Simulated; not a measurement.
# A look at 75SiO₂–12Al₂O₃–12CaO (mol %) glass

A 75SiO₂–12Al₂O₃–12CaO (mol %) glass at 2.61 g/cm³. 100 atoms were melted at 4500 K with the pair potential of Pedone and co-workers (2006) and cooled to 300 K at 10 K/ps. After that the atoms were relaxed with PBE in the fixed cell. The density is an input, not a result. The frame is the periodic cell; solids at its faces reach over the edge.

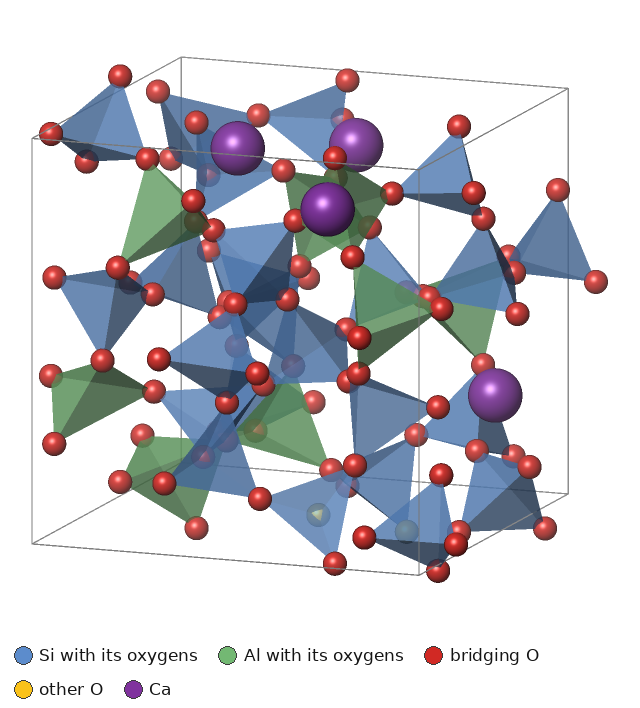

Each solid has a Si or Al atom inside and that atom's oxygens at its corners. 62 of the 64 oxygens (red) bridge: they belong to two or more such atoms. The other 2 (yellow) don't. Neighbouring polyhedra share one corner each, never an edge.

Unless a measurement is named, the values are calculated.

The run (relaxation of atoms, PBE, CaAl2Si6O16, 100 atoms, k-mesh 1×1×1, cutoff 420 eV) took 72 s on 4 threads of Intel Xeon 6975P-C (Granite Rapids), shared host.
